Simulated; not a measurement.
# Simulated STM of Ni(100)-(2x1) missing row, part 2 of 3

Aim: Tersoff-Hamann images and vacuum spectra of Ni(100)-(2x1) missing row.

Plane-wave DFT, PBE, built-in PAW (the session's first sound run).

So far. Step 2 (Relaxation): The work function of the upper face is 4.45 eV.

## 3. Images and spectra

This step: plane-wave DFT, PBE, built-in PAW; Tersoff-Hamann images.

In the Tersoff-Hamann model the current follows the density of the states between the Fermi level and the bias, at the tip's place. That density is a faint tail, so the mesh is dense, empty bands are added and converged tightly, and narrow windows give the spectrum.

Contents of input.yaml:

```yaml
crystal:
  lattice:
    - [4.9780317396, 0.0, 0.0]
    - [0.0, 2.4890158698, 0.0]
    - [0.0, 0.0, 22.28]
  atoms:
    - { symbol: Ni, position: [0.25, 0.5, 0.381508079], spin: 0.7 }
    - { symbol: Ni, position: [0.75, 0.5, 0.381508079], spin: 0.7 }
    - { symbol: Ni, position: [0.0, 0.0, 0.460502693], spin: 0.7 }
    - { symbol: Ni, position: [0.5, 0.0, 0.460502693], spin: 0.7 }
    - { symbol: Ni, position: [0.2578713025, 0.5, 0.5394536629], spin: 0.7 }
    - { symbol: Ni, position: [0.7421286975, 0.5, 0.5394536629], spin: 0.7 }
    - { symbol: Ni, position: [0.0, 0.0, 0.6095770691], spin: 0.7 }
magnetization:
  spin_polarized: true
kpoints:
  mp_grid: { grid: [12, 24, 1] }
hamiltonian:
  xc: pbe
scf:
  occupations: { method: fermi_dirac, width: 0.05 }
  convergence: { dr2_threshold: 1.0e-09 }
  n_extra_bands: 17
efield:
  axis: 3
  dipole_correction: true
  ramp_position: 0.97
  ramp_width: 0.06
output:
  band_densities:
    - { e_range: [-0.05, 0] }
    - { e_range: [-0.4, 0] }
    - { e_range: [-1.2, 0] }
    - { e_range: [0, 0.05] }
    - { e_range: [0, 0.4] }
    - { e_range: [0, 1.2] }
    - { e_range: [-2.0, -1.8] }
    - { e_range: [-1.8, -1.6] }
    - { e_range: [-1.6, -1.4] }
    - { e_range: [-1.4, -1.2] }
    - { e_range: [-1.2, -1.0] }
    - { e_range: [-1.0, -0.8] }
    - { e_range: [-0.8, -0.6] }
    - { e_range: [-0.6, -0.4] }
    - { e_range: [-0.4, -0.2] }
    - { e_range: [-0.2, 0.0] }
    - { e_range: [0.0, 0.2] }
    - { e_range: [0.2, 0.4] }
    - { e_range: [0.4, 0.6] }
    - { e_range: [0.6, 0.8] }
    - { e_range: [0.8, 1.0] }
    - { e_range: [1.0, 1.2] }
    - { e_range: [1.2, 1.4] }
    - { e_range: [1.4, 1.6] }
    - { e_range: [1.6, 1.8] }
    - { e_range: [1.8, 2.0] }
  band_residual_tolerance: 0.0001
  dos: { projected: true, e_range: [-5, 4] }
  write_potential: true
  write_density: true
  volumetric_format: npy
```

On the command line:

```sh
dft run input.yaml --threads 4 --pin off --max-ram 6144MiB --backend cpu --events-out ev --progress --plain --runs-dir out
```

Numbers of over 12 decimals in the logs are rounded to 6 here.

The program printed:

```text
[...]
Crystal: 7 atoms, lattice volume = 276.058 Å³
Basis set: ecut = 420 eV, 5415 PW (Γ)
Bands: 80, of which v1, the nominal top of the filled ones, is band 63 counted from 1 (62 counted from 0)
Symmetry: 4 space group operations
k-points: 91 of 288
[...]
Starting moments: Σ|m| = 4.9 μB on 7 of 7 sites
[...]
SCF iter   1: F=—  HF=-40867.594536 eV  |F-HF|=—  |Δ(HF+E_count)|=         —  Δρ=3.23e-2 (↑2.57e-2 ↓3.23e-2)  dr2=7.33e0  dr2_m=1.71e0  M=6.164 μB ∫|m|=6.457 μB  β_m=1.00  ethr=3.10e-3  p=0.000 e·Å  D=1.28e-7 V/Å  ΔV_dip=-0.00 eV  dr2_dipole=3.94e-2  V_vac-E_F(+/−)=7.00/7.00 eV  ⟨swp⟩=11.3  Hψ=76436  notcnv=0  defer=413
[...]
SCF iter  19: F=-40874.280530 eV  HF=-40874.280530 eV  |F-HF|=2.91e-10  |Δ(HF+E_count)|=  1.67e-10  Δρ=1.42e-7 (↑4.37e-8 ↓1.42e-7)  dr2=1.10e-10  dr2_m=9.25e-12  M=4.961 μB ∫|m|=5.638 μB  ethr=1.00e-12  p=0.031 e·Å  D=2.04e-2 V/Å  ΔV_dip=-0.46 eV  dr2_dipole=1.85e-11  V_vac-E_F(+/−)=4.45/4.91 eV  ⟨swp⟩=16.2  Hψ=60157  notcnv=0
SCF 1 converged in 19 iterations: F = -40874.280530 eV  dr2 = 1.10e-10
[...]
SCF converged after 19 iterations
Magnetization: 4.9614 μB (65.4807 up, 60.5193 down)
Absolute magnetization: 5.6434 μB (∫|ρ↑−ρ↓|, with the PAW one-centre terms)
[...]
Per-site moments (μB) at R_I (Å): [(0.763179, 1.026719), (0.763179, 1.026719), (0.740207, 1.026719), (0.654449, 1.018448), (0.748127, 0.979425), (0.748127, 0.979425), (0.809713, 0.979425)]
Free energy (F): -40874.280530 eV
[...]
Internal energy: -40874.180929 eV  (E = F + TS)
E sigma→0 (E₀):  -40874.230730 eV
Entropy (-TS):   -0.099601 eV (-14.229 meV/atom)
Fermi energy:    1.680034 eV
Dipole field:    D = 0.020450 V/Å  (p = 0.031198 e·Å, saw-weighted, corrected)
Work function:   Φ+ = 4.4516 eV   Φ− = 4.9073 eV
[...]
--- Band table (eV; the first three rows and the last of 182) ---
  k-point 0 ↑: bands = [... 59 lower, 0.8093, 0.9229, 0.9576, 1.0723, 1.0755, 1.1259, 1.1338, 2.1835, ... 13 higher]
  k-point 1 ↑: bands = [... 59 lower, 0.8585, 0.8651, 0.9362, 1.0455, 1.0643, 1.0966, 1.1075, 2.3220, ... 13 higher]
  k-point 2 ↑: bands = [... 59 lower, 0.8323, 0.8377, 0.9112, 0.9788, 1.0208, 1.0663, 1.1316, 2.5962, ... 13 higher]
  k-point 90 ↓: bands = [... 59 lower, 1.9157, 1.9557, 1.9773, 2.0158, 3.8760, 4.0499, 4.1038, 4.1867, ... 13 higher]
--- Band densities, each state counted as filled ---
  window                                       electrons  max residual (eV)  cut levels
  e_range: [-0.05, 0]                0.076389 + 0.593750             3.4e-6           0
  e_range: [-0.4, 0]                 0.600694 + 4.743056             3.9e-6           0
  e_range: [-1.2, 0]               10.631944 + 13.041667             3.9e-6           0
  e_range: [0, 0.05]                 0.079861 + 0.534722             3.6e-6           0
  e_range: [0, 0.4]                  0.454861 + 4.305556             1.1e-5           0
  e_range: [0, 1.2]                  1.378472 + 5.760417             4.9e-5           0
  e_range: [-2, -1.8]                2.090278 + 1.284722             3.3e-6           0
  e_range: [-1.8, -1.6]              1.767361 + 1.736111             2.7e-6           0
  e_range: [-1.6, -1.4]              2.017361 + 2.083333             2.8e-6           0
  e_range: [-1.4, -1.2]              2.222222 + 1.743056             3.2e-6           0
  e_range: [-1.2, -1]                2.378472 + 2.048611             3.2e-6           0
  e_range: [-1, -0.8]                3.142361 + 2.010417             3.2e-6           0
  e_range: [-0.8, -0.6]              3.284722 + 2.055556             3.0e-6           0
  e_range: [-0.6, -0.4]              1.225694 + 2.184028             3.2e-6           0
  e_range: [-0.4, -0.2]              0.333333 + 2.194444             3.1e-6           0
  e_range: [-0.2, 0]                 0.267361 + 2.548611             3.9e-6           0
  e_range: [0, 0.2]                  0.218750 + 1.666667             6.5e-6           0
  e_range: [0.2, 0.4]                0.236111 + 2.638889             1.1e-5           0
  e_range: [0.4, 0.6]                0.197917 + 0.545139             4.9e-5           0
  e_range: [0.6, 0.8]                0.267361 + 0.333333             4.8e-5           0
  e_range: [0.8, 1]                  0.215278 + 0.284722             4.4e-5           0
  e_range: [1, 1.2]                  0.243056 + 0.291667             3.8e-5           0
  e_range: [1.2, 1.4]                0.222222 + 0.215278             2.4e-5           0
  e_range: [1.4, 1.6]                0.208333 + 0.319444             4.6e-5           0
  e_range: [1.6, 1.8]                0.208333 + 0.277778             2.8e-5           0
  e_range: [1.8, 2]                  0.222222 + 0.243056             3.6e-5           0
```

Wall time 3.6 min (4 threads of Arm Neoverse V2, shared host); peak memory 3.7 GiB; 14 min of CPU time.

Numbers from this step:

* energy at zero smearing: -40874.2307 eV
* total moment: 4.961 μB
* site moments: 0.7632, 0.7632, 0.7402, 0.6544, 0.7481, 0.7481, 0.8097 μB
* work function, upper face: 4.452 eV
* work function, lower face: 4.907 eV
* dipole along the normal: 0.03120 e·Å
* decay constant at -0.05 V: 1.140 Å⁻¹
* decay constant at -0.4 V: 1.161 Å⁻¹
* decay constant at -1.2 V: 1.200 Å⁻¹
* decay constant at +0.05 V: 1.109 Å⁻¹
* decay constant at +0.4 V: 1.122 Å⁻¹
* decay constant at +1.2 V: 1.025 Å⁻¹
* step between the vacuum levels: -0.4556 eV

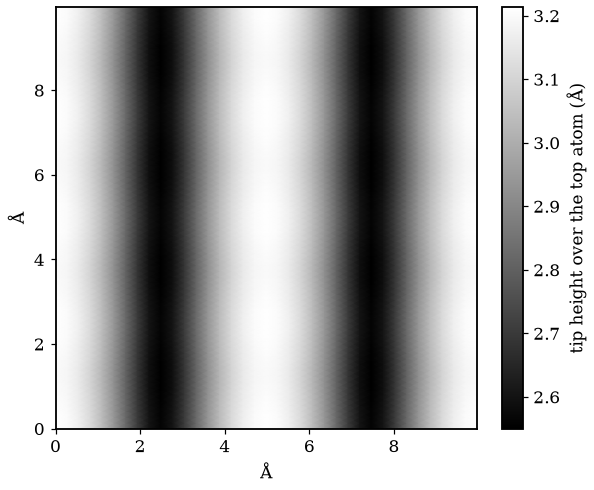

Tip height over the top atom over a1 and a2. Constant current at the density 1.917e-05 e/Å^3, sample bias +0.05 V, tip polarisation 0.4 along the up spin. The cell is repeated, with its origin at the lower left corner.

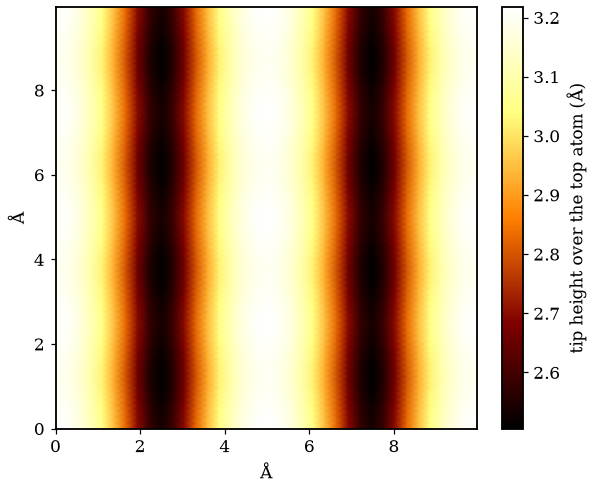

Tip height over the top atom over a1 and a2. Constant current at the density 1.100e-04 e/Å^3, sample bias +0.4 V. The cell is repeated, with its origin at the lower left corner.

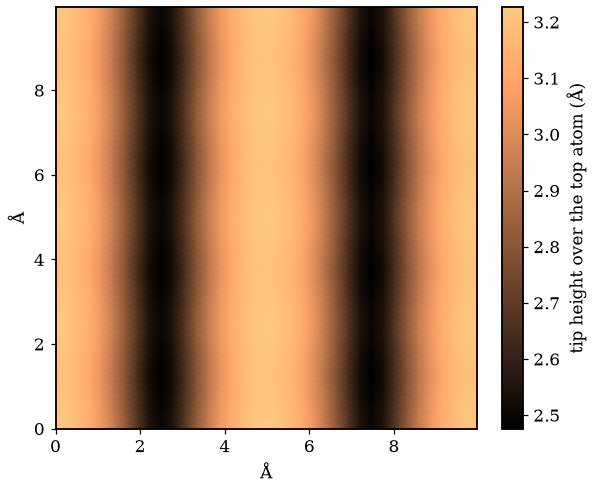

Tip height over the top atom over a1 and a2. Constant current at the density 9.951e-05 e/Å^3, sample bias +0.4 V, tip polarisation 0.4 along the up spin. The cell is repeated, with its origin at the lower left corner.

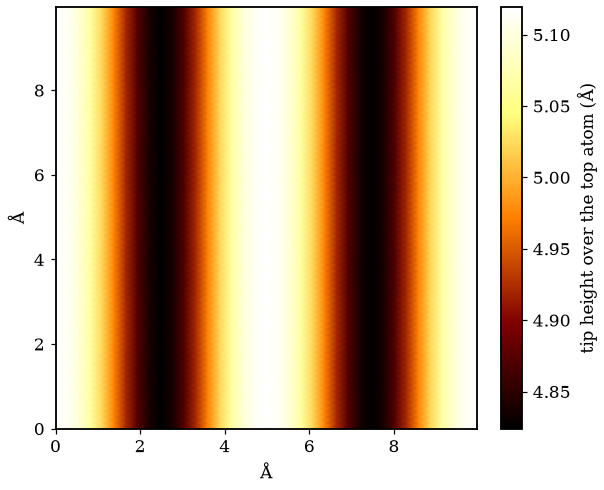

Tip height over the top atom over a1 and a2. Constant current at the density 7.206e-06 e/Å^3, sample bias +1.2 V. The cell is repeated, with its origin at the lower left corner.

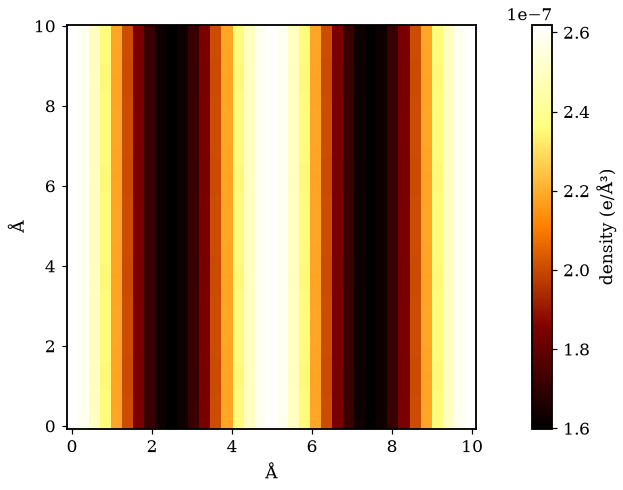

Density over a1 and a2. Constant height 5 Å over the top atom, sample bias +0.05 V. The cell is repeated, with its origin at the lower left corner.

Local density of states 4 A over the top atom against energy, zero at the Fermi level; values in e/(Å³ eV):

```csv
energy (eV),mean over the cell,over Ni (atom 7)
-1.90,3.8e-6,5.2e-6
-1.70,1.7e-6,2.5e-6
-1.50,3.1e-6,4.3e-6
-1.30,6.9e-6,9.7e-6
-1.10,1.1e-5,1.6e-5
-0.90,2.3e-5,3.9e-5
-0.70,1.3e-5,2.0e-5
-0.50,1.5e-5,2.1e-5
-0.30,3.3e-5,5.3e-5
-0.10,3.4e-5,5.3e-5
-0.03,3.5e-5,5.4e-5
0.03,4.0e-5,5.5e-5
0.10,2.5e-5,3.7e-5
0.30,3.5e-5,5.0e-5
0.50,3.0e-5,4.6e-5
0.70,4.8e-5,6.8e-5
0.90,5.4e-5,7.6e-5
1.10,9.3e-5,1.3e-4
1.30,8.8e-5,1.3e-4
1.50,7.8e-5,1.1e-4
1.70,1.1e-4,1.5e-4
1.90,1.1e-4,1.5e-4
```

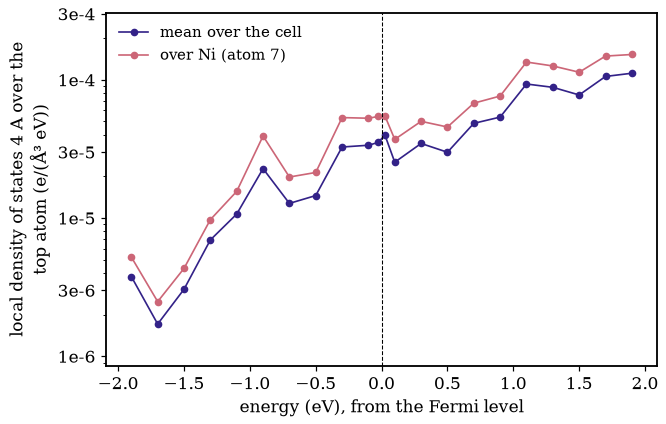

Local density of states 4 A over the top atom against energy.

The spin polarisation of the vacuum states at 4 A by energy, zero at the Fermi level:

```csv
energy (eV),mean over the cell,over Ni (atom 7)
-1.90,0.547,0.647
-1.70,0.0474,-0.0123
-1.50,0.486,0.546
-1.30,0.299,0.323
-1.10,0.164,0.172
-0.90,0.588,0.610
-0.70,0.221,0.258
-0.50,-0.174,-0.136
-0.30,-0.265,-0.344
-0.10,-0.315,-0.310
-0.03,0.180,0.289
0.03,0.200,0.277
0.10,-0.0961,-0.00356
0.30,-0.364,-0.342
0.50,-0.316,-0.308
0.70,0.313,0.243
0.90,0.0591,0.0489
1.10,0.299,0.339
1.30,-0.0489,-0.0477
1.50,-0.388,-0.408
1.70,-0.201,-0.206
1.90,0.106,0.0548
```

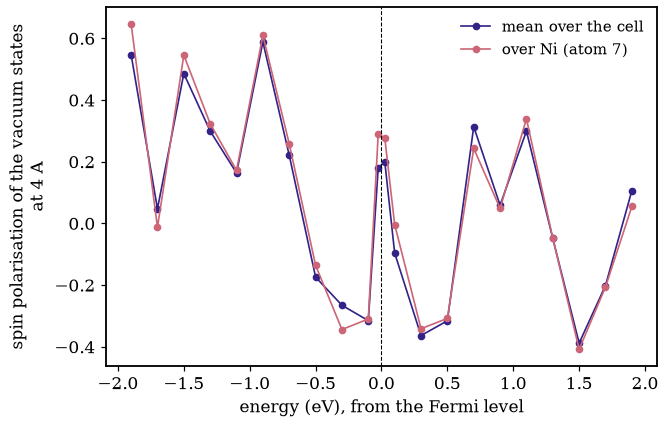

Spin polarisation of the vacuum states at 4 A against energy.

States from -0.4 to 0 eV. Planar mean of the window's density against height over the top atom:

```csv
height over the top atom (Å),planar mean of the window's density (e/Å³)
1.50,0.00334
1.75,0.00202
2.00,0.00118
2.25,6.9e-4
2.50,4.0e-4
2.75,2.3e-4
3.00,1.3e-4
3.25,7.5e-5
3.50,4.2e-5
3.75,2.4e-5
4.00,1.3e-5
4.25,7.4e-6
4.50,4.1e-6
4.75,2.3e-6
5.00,1.3e-6
5.25,7.0e-7
5.50,3.9e-7
5.75,2.2e-7
6.00,1.2e-7
6.25,6.6e-8
6.50,3.7e-8
6.75,2.0e-8
7.00,1.1e-8
```

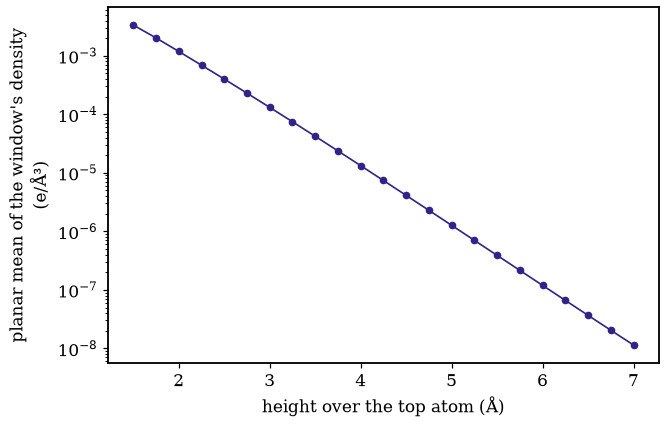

Planar mean of the window's density against height over the top atom.

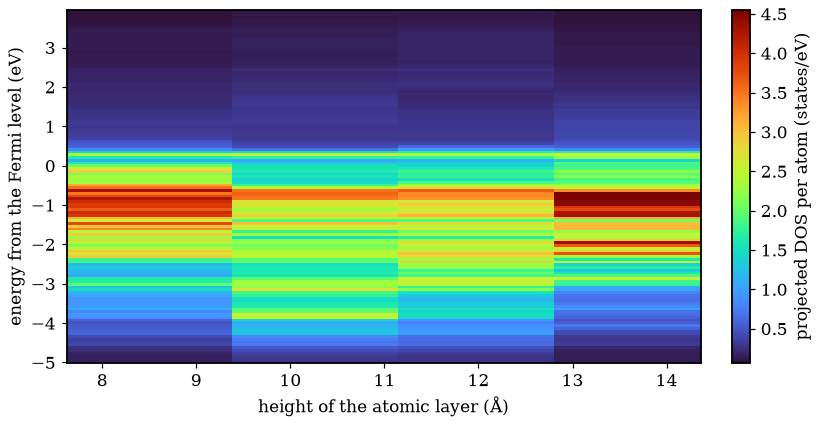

Projected DOS per atom over height of the atomic layer and energy from the Fermi level. Layers: Ni2 Ni2 Ni2 Ni from below.

Site moment by atom:

```csv
atom,site moment (μB)
Ni1,0.763
Ni2,0.763
Ni3,0.740
Ni4,0.654
Ni5,0.748
Ni6,0.748
Ni7,0.810
```

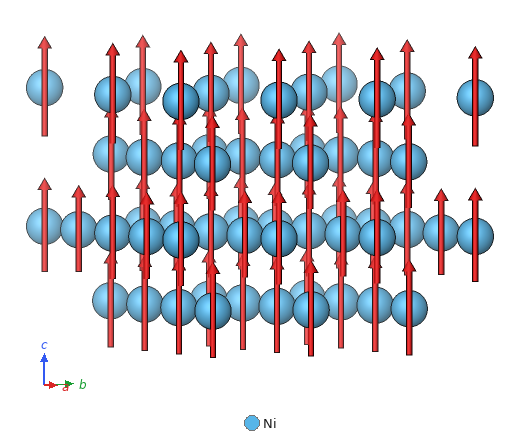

Site moment as arrows, the longest 0.810 μB. Up and down stand for the sign. Arrows give size and sign along the axis of quantisation, drawn up and down the page. 2×3×1 cells are drawn. Some periodic images of atoms are drawn too.

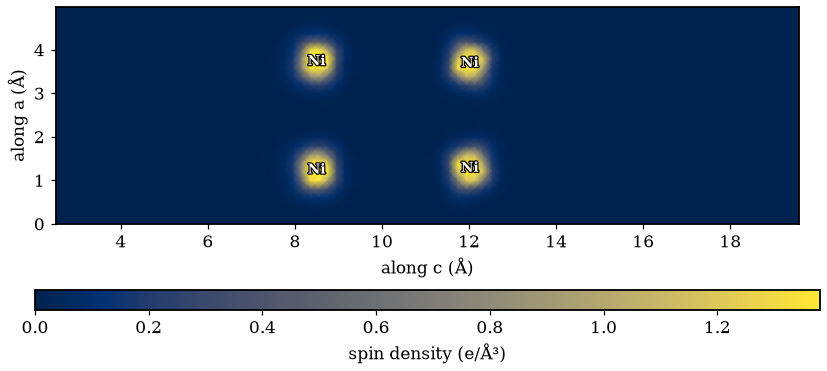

Spin density in the ca plane at fractional y = 0.500, with atoms of Ni within 0.2 Å of it. The far vacuum is left out of the map.

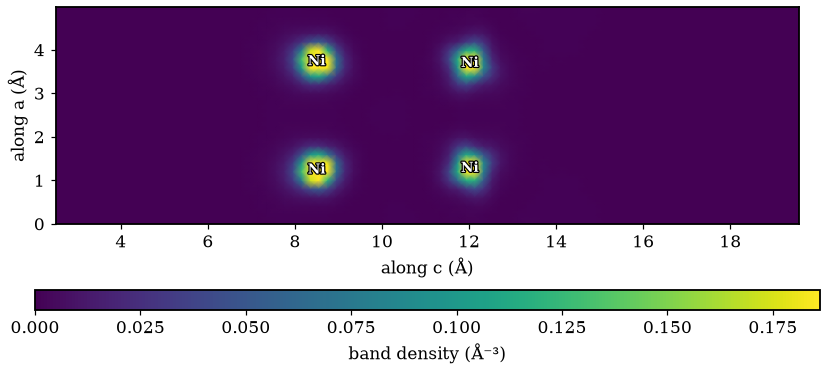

Band density in the ca plane at fractional y = 0.500, with atoms of Ni within 0.2 Å of it. The far vacuum is left out of the map.

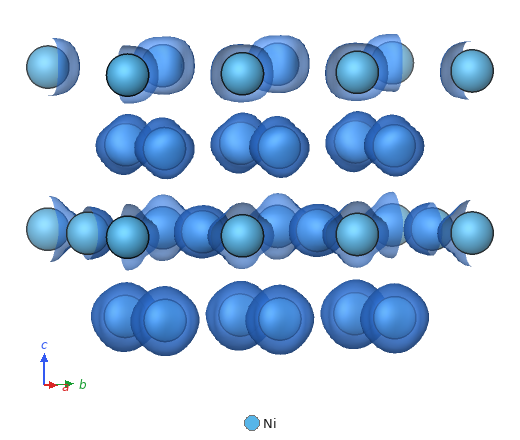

Surface of band density = 0.017 Å⁻³, which holds about 70 % of the integral of its size. 1×3×1 cells are drawn.

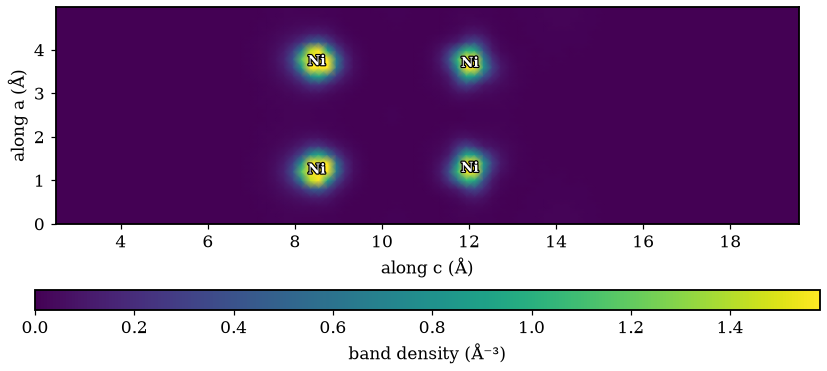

Band density in the ca plane at fractional y = 0.500, with atoms of Ni within 0.2 Å of it. The far vacuum is left out of the map.

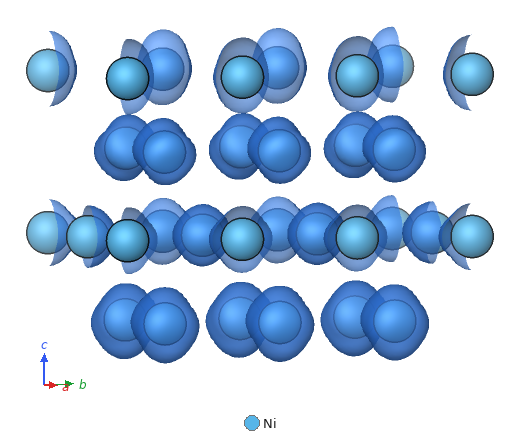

Surface of band density = 0.12 Å⁻³, which holds about 70 % of the integral of its size. 1×3×1 cells are drawn.

By hand: a state at energy E under a flat barrier decays with κ = 0.512 √(barrier in eV) Å⁻¹. For the window at +0.05 V the mean barrier is 4.45 − (+0.03) = 4.43 eV, so κ = 1.08 Å⁻¹ for states at the zone centre; the fit gives 1.11 Å⁻¹. It is larger, as for states with momentum along the surface, which decay faster.

Over the biases and setpoints the corrugation runs from 0.22 to 0.94 Å.

[end of part 2 of 3]

[Logs are printed without paths, hosts, clocks, repeated set-up lines and the standing remarks that a program may print on its own settings, such as how far it seeks lower states.]

[Hosts, paths, dates, database ids (printed as entryN), source tags and the programs' standing remarks are cut or masked in the printed files.]
